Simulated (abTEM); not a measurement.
# Intensity of 110 against tilt in KMgH₃

KMgH₃, cubic, space group Pm3̄m (No. 221); a = 4.018 Å. A beam of 200 keV electrons is tilted in steps through the Bragg condition of 110 (1.0 on the axis, a tilt of 4.41 mrad), in a multislice simulation (abTEM) with the atoms at rest. It is also turned 55 mrad off the zone axis [001], so that at the Bragg condition 87 % or more of the intensity stays in the row of reflections through the direct beam and 110.

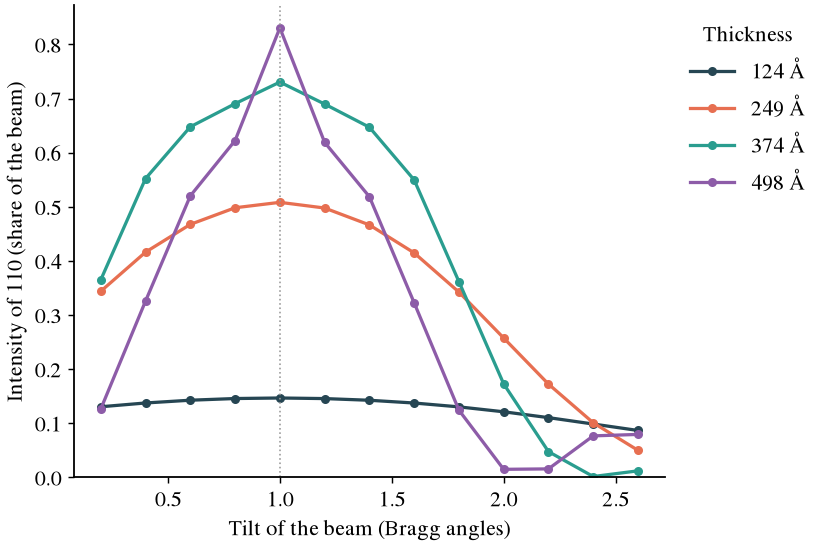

Behind 124 Å the curve is a single broad hump of 15 %. Behind 498 Å the highest value shown is 83 %, at the Bragg condition. The potential includes the change by bonding. With free atoms alone the curve for 498 Å would differ by up to 2 % of its highest value; such differences let electron diffraction measure bonding. The structure is taken as given: this run doesn't tell whether it is the form that the compound takes at room conditions.

The run (abTEM, rocking curves, KMgH3) took 9 s on 1 thread of Intel Xeon Platinum 8375C at 2.90GHz (Ice Lake), shared host.
